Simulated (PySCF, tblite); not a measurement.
**C₄H₁₃AsSSi: geometry, infrared bands and NMR shifts**

Aim: predict the infrared bands and NMR shifts of C₄H₁₃AsSSi (`C[AsH][SiH2]SC(C)C`).

Programs: tblite 0.8.0 and PySCF 2.14.0, with density-fitted response routines of our own. Each step states its level of theory. These are calculated values for one molecule in the gas phase, unless marked as measured. Atoms count from 0, in the outputs and in this text.

**1. Starting geometry**

20 atoms, charge 0, multiplicity 1; geometry from: force field or distance geometry start.

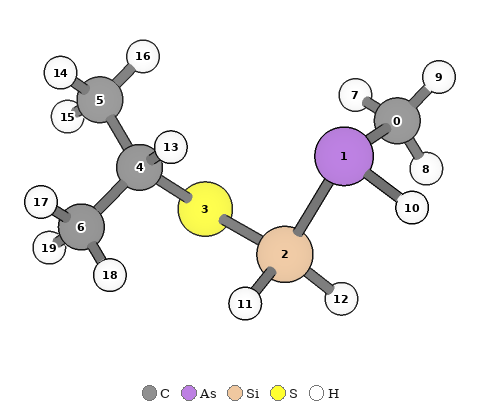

As it starts; carbon grey, arsenic purple, silicon light orange, sulfur yellow, hydrogen white, atoms numbered.

**2. Optimising the geometry with GFN2-xTB**

Job settings and geometry (Å):

```
{"job": {"kind": "relax", "xc": "GFN2-xTB", "basis": "xTB"}, "charge": 0, "multiplicity": 1}
C      3.064600     1.010400     0.575500
As     2.233700    -0.718000     1.016200
Si     1.186600    -0.899400    -1.031400
S     -0.320900     0.654700    -1.224700
C     -1.437300     0.016400     0.101000
C     -2.208600     1.192300     0.695900
C     -2.406200    -1.006000    -0.496500
H      2.274800     1.798500     0.537300
H      3.577300     0.948100    -0.402700
H      3.790200     1.281300     1.363500
H      3.485200    -1.524100     0.530500
H      0.566400    -2.230600    -1.166100
H      2.169300    -0.718500    -2.090900
H     -0.848700    -0.459400     0.907600
H     -2.878400     0.845800     1.510900
H     -2.815800     1.705600    -0.065000
H     -1.489400     1.928200     1.137400
H     -3.091600    -1.390700     0.298100
H     -1.849500    -1.871300    -0.899700
H     -3.006800    -0.552500    -1.299900
```

The run is started by

```sh
OMP_NUM_THREADS=1 python probes_run.py task.json out
```

This one command runs all jobs of the session in turn.

Standard output:

```text
step      E/eV     max force
  0    -613.78337    0.910
  1    -613.86268    0.538
  2    -613.90535    0.304
  3    -613.91583    0.287
  4    -613.93102    0.246
  5    -613.93826    0.220
  6    -613.94768    0.235
  7    -613.95177    0.143
  8    -613.95479    0.141
  9    -613.95727    0.148
 10    -613.96013    0.171
 11    -613.96247    0.176
 12    -613.96413    0.112
 13    -613.96528    0.104
 14    -613.96633    0.089
 15    -613.96733    0.095
 16    -613.96808    0.076
 17    -613.96862    0.068
 18    -613.96917    0.062
 19    -613.96988    0.091
 20    -613.97068    0.094
 21    -613.97135    0.067
 22    -613.97180    0.041
 23    -613.97211    0.049
 24    -613.97239    0.051
 25    -613.97266    0.048
 26    -613.97295    0.033
 27    -613.97330    0.064
 28    -613.97376    0.081
 29    -613.97432    0.065
 30    -613.97486    0.058
 31    -613.97529    0.047
 32    -613.97566    0.049
 33    -613.97609    0.046
 34    -613.97666    0.070
 35    -613.97733    0.083
 36    -613.97792    0.064
 37    -613.97835    0.063
 38    -613.97867    0.036
 39    -613.97899    0.051
 40    -613.97932    0.049
 41    -613.97962    0.048
 42    -613.97988    0.034
 43    -613.98014    0.040
 44    -613.98045    0.053
 45    -613.98079    0.051
 46    -613.98105    0.037
 47    -613.98120    0.028
 48    -613.98132    0.028
 49    -613.98146    0.037
 50    -613.98163    0.039
 51    -613.98178    0.026
 52    -613.98191    0.026
 53    -613.98203    0.026
 54    -613.98216    0.028
 55    -613.98230    0.029
 56    -613.98245    0.033
 57    -613.98261    0.033
 58    -613.98279    0.037
 59    -613.98298    0.035
 60    -613.98315    0.036
 61    -613.98329    0.025
 62    -613.98342    0.030
 63    -613.98358    0.038
 64    -613.98376    0.043
 65    -613.98395    0.036
 66    -613.98411    0.031
 67    -613.98423    0.029
 68    -613.98432    0.024
 69    -613.98439    0.022
 70    -613.98444    0.015
 71    -613.98446    0.013
 72    -613.98448    0.010
```

The steps of the relaxation: (not every step is listed)

| step | energy from step 0 (eV) | largest force (eV/Å) |
| --- | --- | --- |
| 0 | 0.0000 | 0.9101 |
| 1 | -0.0793 | 0.5381 |
| 2 | -0.1220 | 0.3038 |
| 3 | -0.1325 | 0.2874 |
| 4 | -0.1476 | 0.2456 |
| 5 | -0.1549 | 0.2199 |
| 6 | -0.1643 | 0.2345 |
| 7 | -0.1684 | 0.1435 |
| 8 | -0.1714 | 0.1410 |
| 13 | -0.1819 | 0.1045 |
| 18 | -0.1858 | 0.0619 |
| 23 | -0.1887 | 0.0492 |
| 28 | -0.1904 | 0.0809 |
| 33 | -0.1927 | 0.0460 |
| 38 | -0.1953 | 0.0355 |
| 43 | -0.1968 | 0.0399 |
| 48 | -0.1979 | 0.0282 |
| 53 | -0.1987 | 0.0256 |
| 58 | -0.1994 | 0.0366 |
| 63 | -0.2002 | 0.0384 |
| 67 | -0.2009 | 0.0293 |
| 68 | -0.2010 | 0.0240 |
| 69 | -0.2010 | 0.0224 |
| 70 | -0.2011 | 0.0147 |
| 71 | -0.2011 | 0.0127 |
| 72 | -0.2011 | 0.0096 |

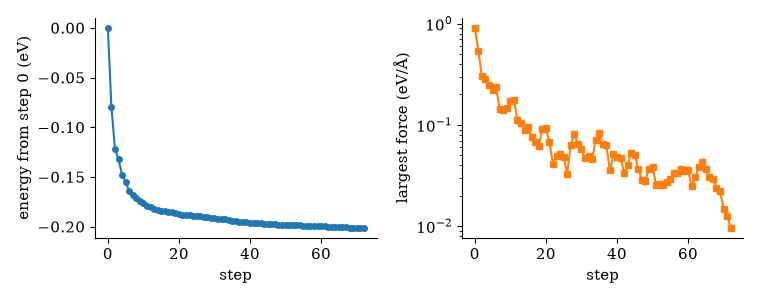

Energy and largest force along the relaxation.

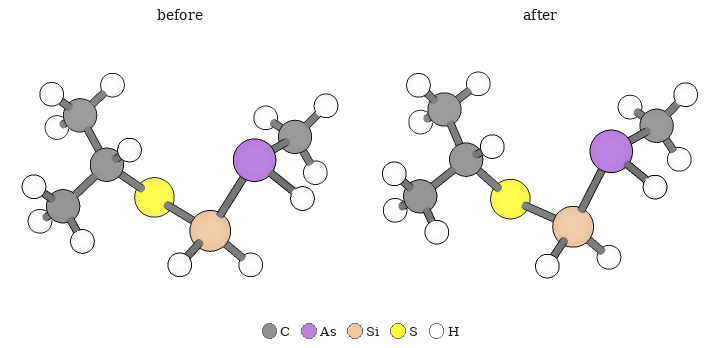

Before and after, at one scale.

Distances of close pairs at the start and the end, largest changes first:

| bond | before (Å) | after (Å) | change (Å) |
| --- | --- | --- | --- |
| As1–H10 | 1.566 | 1.505 | -0.061 |
| C5–H16 | 1.120 | 1.088 | -0.032 |
| C6–H17 | 1.118 | 1.089 | -0.029 |
| As1–Si2 | 2.307 | 2.334 | +0.027 |
| C0–H7 | 1.116 | 1.091 | -0.026 |
| C5–H14 | 1.110 | 1.088 | -0.022 |
| Si2–S3 | 2.174 | 2.152 | -0.022 |
| C0–H8 | 1.106 | 1.088 | -0.018 |

The next job starts from the end point, and lists it.

**3. Vibrational analysis with GFN2-xTB**

Job settings and geometry (Å):

```
{"job": {"kind": "ir", "xc": "GFN2-xTB", "basis": "xTB"}, "charge": 0, "multiplicity": 1}
C      3.084556     1.035205     0.668195
As     2.130844    -0.660383     1.012043
Si     1.240826    -0.888020    -1.134013
S     -0.417554     0.463007    -1.369959
C     -1.466514    -0.035101     0.063983
C     -2.118499     1.206754     0.646619
C     -2.489764    -1.060829    -0.390148
H      2.359197     1.847375     0.608102
H      3.650670     1.003846    -0.260952
H      3.767545     1.255261     1.488916
H      3.288664    -1.552013     0.653241
H      0.741070    -2.244260    -1.400531
H      2.090055    -0.481714    -2.253480
H     -0.792585    -0.481052     0.809225
H     -2.737861     0.939468     1.500734
H     -2.739696     1.687451    -0.105510
H     -1.360723     1.916139     0.971718
H     -3.101849    -1.378104     0.452440
H     -1.997806    -1.934422    -0.812616
H     -3.135723    -0.627929    -1.151044
```

Standard output:

```text
mode    cm-1     km/mol
  1     -17.8      0.28
  2      18.8      0.82
  3      48.5      3.02
  4      77.7      2.13
  5     138.0      0.24
  6     160.1      2.53
  7     171.4      1.11
  8     198.8      0.01
  9     228.1      0.34
 10     291.2      2.09
 11     313.2      2.94
 12     351.5      6.85
 13     399.3     36.13
 14     418.0      4.67
 15     522.2     31.44
 16     565.7     39.92
 17     583.9      7.44
 18     625.3    102.12
 19     649.1     12.31
 20     661.7      5.59
 21     691.0    416.99
 22     774.4    247.09
 23     828.6     13.43
 24     889.6     89.27
 25     931.6      0.44
 26     944.4      0.44
 27     977.9      0.07
 28    1068.8      9.26
 29    1143.9      1.26
 30    1163.1     24.68
 31    1246.7     22.64
 32    1294.8      8.12
 33    1313.9      1.28
 34    1401.0     14.56
 35    1412.9      8.68
 36    1454.8      1.21
 37    1462.5      4.18
 38    1478.9      2.61
 39    1486.8      0.56
 40    1488.3      5.61
 41    1498.0      2.42
 42    1896.9    734.45
 43    2182.8    292.28
 44    2251.9    237.52
 45    2848.5     47.96
 46    2976.4     42.31
 47    2982.8     23.20
 48    2991.4     17.18
 49    3015.4      6.51
 50    3021.4     62.48
 51    3030.9     24.47
 52    3034.2     18.52
 53    3038.3     14.83
 54    3041.9     13.16
```

The strongest bands and the atoms that carry them (share of the mass-weighted mode):

| cm⁻¹ | km/mol | atoms |
| --- | --- | --- |
| 625 | 102.1 | H10 51 %, H11 19 %, H12 11 % |
| 691 | 417.0 | H12 33 %, H11 26 %, H10 22 %, Si2 11 % |
| 774 | 247.1 | H12 48 %, H11 45 % |
| 890 | 89.3 | H10 32 %, H7 28 %, C0 16 %, H8 15 % |
| 1897 | 734.5 | H10 99 % |
| 2183 | 292.3 | H11 96 % |
| 2252 | 237.5 | H12 96 % |
| 3021 | 62.5 | H14 71 %, H17 21 % |

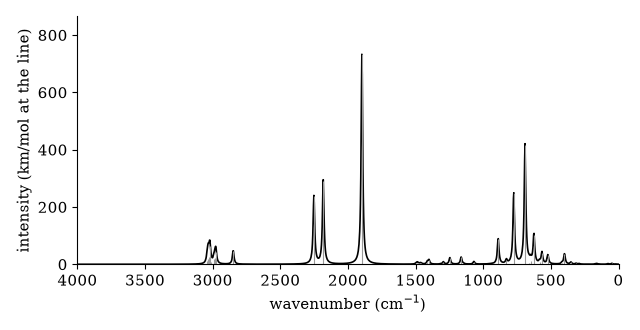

The infrared spectrum from these modes, unscaled. Lines are broadened to a width of 14 cm⁻¹ (Lorentzian).

**4. NMR shieldings: PBE0/pcSseg-1**

The job, as its differences from that of step 3:

```diff
@@ -1,2 +1,2 @@
-{"job": {"kind": "ir", "xc": "GFN2-xTB", "basis": "xTB"}, "charge": 0, "multiplicity": 1}
+{"job": {"kind": "nmr", "xc": "PBE0", "basis": "pcSseg-1"}, "charge": 0, "multiplicity": 1}
 C      3.084556     1.035205     0.668195
```

Level: GIAO PBE0/pcSseg-1 NMR shielding, non-relativistic, gas phase.

Standard output:

```text
coarse grid: 72920 points
cycle   1  E = -3082.7667519203  dE = -4.674e-01  |g| = 7.827e-01  |ddm| = 3.984e+00
cycle   2  E = -3082.7516372080  dE =  1.511e-02  |g| = 6.759e-01  |ddm| = 9.688e-01
cycle   3  E = -3082.8236571142  dE = -7.202e-02  |g| = 1.319e-01  |ddm| = 6.889e-01
cycle   4  E = -3082.8280687753  dE = -4.412e-03  |g| = 3.595e-02  |ddm| = 1.892e-01
cycle   5  E = -3082.8284120481  dE = -3.433e-04  |g| = 6.368e-03  |ddm| = 3.902e-02
cycle   6  E = -3082.8284217223  dE = -9.674e-06  |g| = 1.296e-03  |ddm| = 8.131e-03
final grid: 151416 points
cycle   7  E = -3082.8283761426  dE =  1.280e-08  |g| = 1.513e-03  |ddm| = 4.942e-03
cycle   8  E = -3082.8283758079  dE =  3.348e-07  |g| = 1.967e-03  |ddm| = 5.107e-03
cycle   9  E = -3082.8283768225  dE = -1.015e-06  |g| = 1.699e-04  |ddm| = 2.675e-03
cycle  10  E = -3082.8283768286  dE = -6.096e-09  |g| = 3.787e-05  |ddm| = 2.041e-04
cycle  11  E = -3082.8283768289  dE = -3.538e-10  |g| = 3.557e-06  |ddm| = 3.874e-05
converged SCF energy = -3082.8283768289

GIAO shielding tensors (ppm)
atom      isotropic    diamagn.    paramagn.     s11        s22        s33       span
  0 C      186.209     248.286     -62.077    175.916    186.201    196.511     20.596
  1 As    1824.556    2879.132   -1054.577   1632.891   1789.583   2051.193    418.302
  2 Si     366.494     880.711    -514.218    294.068    377.622    427.791    133.722
  3 S      617.458    1060.838    -443.380    412.095    539.158    901.121    489.026
  4 C      145.763     250.401    -104.638    129.806    142.532    164.951     35.145
  5 C      157.821     247.550     -89.730    136.537    151.747    185.177     48.641
  6 C      158.584     247.561     -88.978    138.072    153.120    184.559     46.487
  7 H       30.718      31.170      -0.452     24.401     29.619     38.132     13.732
  8 H       30.271      29.130       1.140     24.045     27.825     38.941     14.896
  9 H       30.665      27.846       2.819     24.428     27.192     40.375     15.947
 10 H       29.245      30.448      -1.203     21.715     24.143     41.877     20.161
 11 H       26.298      29.730      -3.432     20.996     25.436     32.462     11.467
 12 H       26.627      30.061      -3.434     21.776     25.154     32.951     11.174
 13 H       28.609      34.525      -5.916     22.795     29.120     33.911     11.117
 14 H       30.360      30.011       0.349     25.926     27.088     38.066     12.140
 15 H       30.402      30.767      -0.365     26.855     28.235     36.115      9.260
 16 H       30.208      31.078      -0.870     25.092     29.632     35.899     10.806
 17 H       30.422      29.691       0.730     25.801     27.210     38.254     12.453
 18 H       30.023      30.684      -0.662     24.806     29.693     35.569     10.762
 19 H       30.389      30.445      -0.055     26.959     28.212     35.996      9.037
```

It took 62 s on 1 thread of Arm Neoverse V1, shared host; peak memory 0.97 GiB.

The references, computed at this level on geometries of the same kind, shield at (ppm): ¹H TMS 31.72, ¹³C TMS 186.9, ²⁹Si TMS 349.2, ³³S CS2 504, ⁷⁵As AsH3 1989. Their shielding less the atom's gives the shift. The references are single molecules in the gas phase. Shifts against hydride references such as AlH4− lie on their own scale. Atoms listed in one row are averaged.

| atoms | environment | σ (ppm) | δ (ppm) |
| --- | --- | --- | --- |
| C4 | sp3 CH bonded to S | 145.8 | 41.2 |
| C5, C6 | methyl carbon | 158.2 | 28.7 |
| C0 | methyl carbon bonded to As | 186.2 | 0.7 |
| H11, H12 | hydrogen on a silicon bonded to As, S | 26.46 | 5.25 |
| H13 | hydrogen on an sp3 CH bonded to S | 28.61 | 3.11 |
| H10 | hydrogen on an arsenic bonded to C, Si | 29.24 | 2.47 |
| H14, H15, H16, H17, H18, H19 | hydrogen on a methyl carbon | 30.30 | 1.42 |
| H7, H8, H9 | hydrogen on a methyl carbon bonded to As | 30.55 | 1.17 |
| As1 | arsenic bonded to C, Si, H | 1825 | 164 |
| Si2 | silicon bonded to As, S, 2 H | 366.5 | -17.3 |
| S3 | sulfur bonded to C, Si | 617 | -114 |

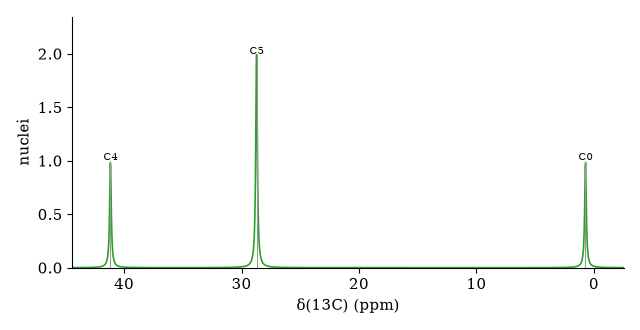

¹³C lines at the computed shifts, without couplings. Lines are broadened to a width of 0.16 ppm (Lorentzian).

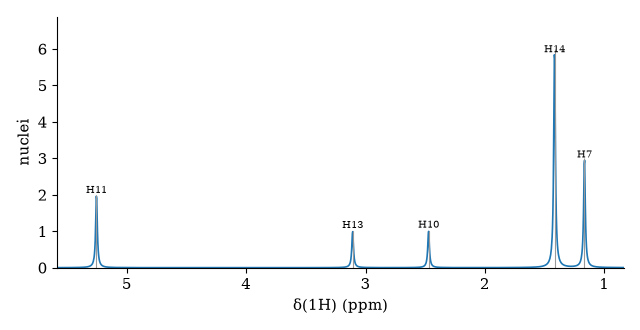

¹H lines at the computed shifts, without couplings. Lines are broadened to a width of 0.02 ppm (Lorentzian).

The run also stored atomic charges by several schemes (e):

| atoms | Mulliken | IAO | Hirshfeld | ESP fit |
| --- | --- | --- | --- | --- |
| C0 | -0.42 | -0.60 | -0.17 | -0.07 |
| As1 | -0.27 | 0.11 | 0.09 | -0.22 |
| Si2 | 0.52 | 0.46 | 0.23 | 0.38 |
| S3 | -0.25 | -0.21 | -0.10 | -0.43 |
| C4 | -0.52 | -0.15 | -0.02 | 0.72 |
| C5, C6 | -0.19 | -0.42 | -0.12 | -0.69 |

Hirshfeld charges:

C0 -0.17; As1 0.09; Si2 0.23; S3 -0.10; C4 -0.02; C5 -0.12; C6 -0.13; H7 0.04; H8 0.04; H9 0.04; H10 -0.03; H11 -0.08; H12 -0.07; H13 0.02; H14 0.04; H15 0.04; H16 0.04; H17 0.04; H18 0.04; H19 0.04

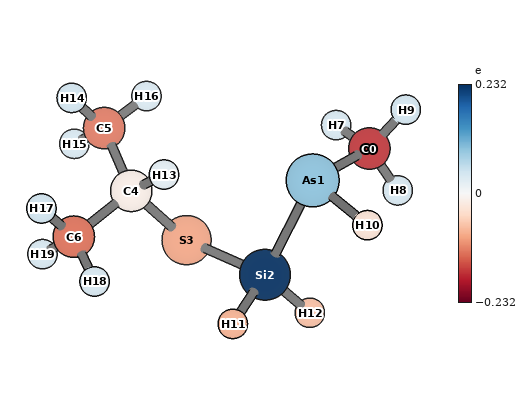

Hirshfeld charges, as colours on the atoms.

Mayer bond orders: C0–As1 1.03, As1–Si2 0.92, Si2–S3 0.96, S3–C4 1.01, C4–C5 1.02, C4–C6 1.00.

**5. Outcome**

| quantity | value |
| --- | --- |
| strongest single infrared mode (GFN2-xTB) | 1897 cm⁻¹, 734 km/mol |
| zero-point energy (GFN2-xTB) | 96.8 kcal/mol |
| ¹³C shifts against TMS (PBE0/pcSseg-1, means over atoms taken as alike) | 41.2, 28.7, 0.7 ppm |
| ¹H shifts against TMS (PBE0/pcSseg-1, means over atoms taken as alike) | 5.25, 3.11, 2.47, 1.42, 1.17 ppm |
| ⁷⁵As shifts against AsH3 (PBE0/pcSseg-1) | 164 ppm |
| ²⁹Si shifts against TMS (PBE0/pcSseg-1) | -17.3 ppm |
| ³³S shifts against CS2 (PBE0/pcSseg-1) | -114 ppm |

**Reading.** Relaxing lowered the energy by 0.201 eV in 72 steps; the close pair that moved most is As1–H10, from 1.566 to 1.505 Å. The lowest mode is slightly imaginary (18i cm⁻¹), a soft motion within the noise of the Hessian, so the minimum is not strictly shown. The strongest single mode, at 1897 cm⁻¹, moves mainly H10. Unscaled tight-binding wavenumbers are off by several per cent, some by more. Its intensities can rank the bands wrongly. At PBE0/pcSseg-1: The largest span, 489 ppm, is at S3, where the paramagnetic term is -443 ppm. Spin-orbit coupling is left out, which matters for shieldings and couplings at and beside the heavy atoms.
